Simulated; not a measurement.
A series of calculations on Si2H4Cl3F

**1. Relaxation**

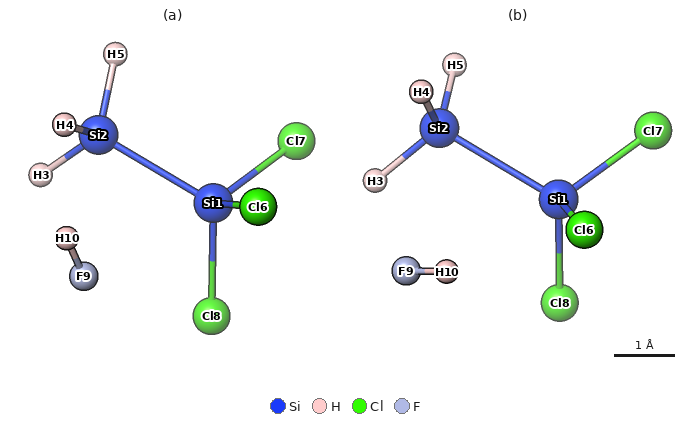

The structure of Si2H4Cl3F before (left) and after (right) a relaxation, at one scale.

The picture is a ball-and-stick view, seen at a tilt.

The run was meant to prepare an end point of a later path (reaction) calculation, from a guessed geometry; whether the relaxed structure still is that end point isn't judged here.

The calculation used RKS B3LYP/6-31G* in the program. (no spin polarisation; force threshold 0.03 eV/Å; at most 50 steps)

Describe what moved and what it gained.

The largest move after the best rigid fit is that of H10, 0.87 Å. Largest moves by element: H 0.87 Å, Cl 0.53 Å, F 0.48 Å, Si 0.19 Å. Near-neighbour distances that change, for instance: Si1–Si2 2.259 → 2.356 Å, Si1–Cl6 2.079 → 2.102 Å, Si1–Cl7 2.087 → 2.075 Å, Si2–H4 1.491 → 1.483 Å. Bond angles that change, for instance: Si2–Si1–Cl7 107.3° → 110.3°, H4–Si2–H5 106.6° → 109.5°, Si2–Si1–Cl8 116.1° → 113.3°. Among other motions, groups turn about Si1–Si2 by about 35°. After 18 accepted moves (22 points after the start) the energy has fallen by 23.0 kJ/mol. The largest force component goes from 1.3 to 0.012 eV/Å. The line search rejected the trial steps at points 6, 10, 14, 18 of the run, counted from 0. The forces were under the threshold at step 17 (counted from 0), but the run went on from there. Cost: 64 s on 4 threads of Arm Neoverse V1, with other jobs on the host, peak memory 0.33 GiB.

**2. Relaxation**

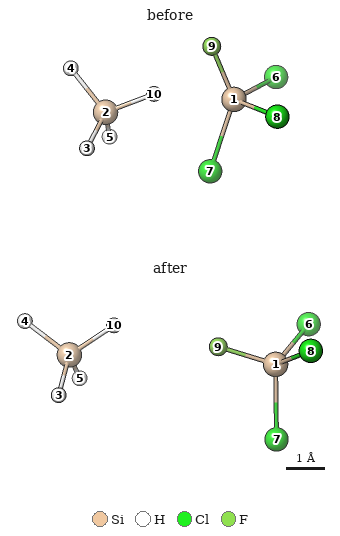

The structure of Si₂H₄Cl₃F before (top) and after (bottom) a relaxation, at one scale.

The picture is a ball-and-stick view, seen at a tilt.

The run was meant to prepare an end point of a later path (reaction) calculation, from a guessed geometry; whether the relaxed structure still is that end point isn't judged here.

These are results of RKS B3LYP/6-31G*, not measurements. Settings: no spin polarisation; force threshold 0.03 eV/Å; at most 50 steps.

### What changed between the two?

The atom that moves furthest after the best rigid fit is Cl7 (1.82 Å). By element the largest moves are Cl 1.82 Å, F 1.30 Å, H 1.22 Å, Si 1.15 Å. Some distances before and after: Si2–Cl7 3.189 → 5.949 Å, Si1–H10 2.136 → 4.427 Å, Si1–Cl7 2.085 → 2.039 Å, Si2–H10 1.444 → 1.484 Å. Bond angles that change, for instance: Cl7–Si1–F9 140.7° → 108.3°, Cl7–Si1–Cl8 100.3° → 110.5°, Cl8–Si1–F9 98.9° → 108.4°. After 30 accepted moves (32 points after the start) the energy has fallen by 27.7 kcal/mol. Largest force component: 2 eV/Å at the start, 0.0043 eV/Å at the end. The line search rejected the trial steps at points 21, 23 of the run, counted from 0. The forces were under the threshold at step 10 (counted from 0), but the run went on from there.

**3. Path**

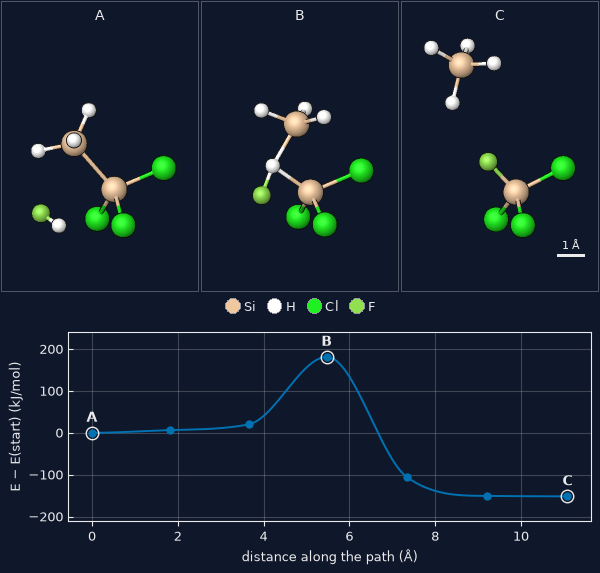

NEB run on Si$_{2}$H$_{4}$Cl$_{3}$F, made up at the start of Si$_{2}$H$_{3}$Cl$_{3}$ and HF. Images are numbered from 0 (start) to 6 (end). Frames A to C are images 0, 3, 6. Style: ball-and-stick. Shown at a tilt.

Method: RKS B3LYP/6-31G* in the program. Run with 5 movable images; climbing image; force threshold 0.05 eV/Å; iteration limit 60; starting path through a guess of the saddle point.

Describe the mechanism and the energy profile.

Answer. Forward barrier 181.4 kJ/mol, backward barrier 333.1 kJ/mol, with image 3 at the top; the reaction energy is −151.8 kJ/mol. Breaking: F–H (0.94 → 2.87 Å), Si–Si (2.36 → 5.54 Å). Forming: F–Si (3.23 → 1.59 Å), H–Si (3.40 → 1.48 Å). The band converged in 26 iterations. The largest component of the band force went from 190 to 0.035 eV/Å. The climbing image converged on the top of the path. Its vibrational analysis gives one imaginary mode (1129i cm⁻¹), as a transition state must have.

Limits of the set-up: the start holds two separate molecules, 2.4 Å apart at their closest, whose relative position is a soft coordinate and is computed without a dispersion correction.

Cost: 6 min on 4 threads of Arm Neoverse V1, with other jobs on the host, peak memory 0.34 GiB.
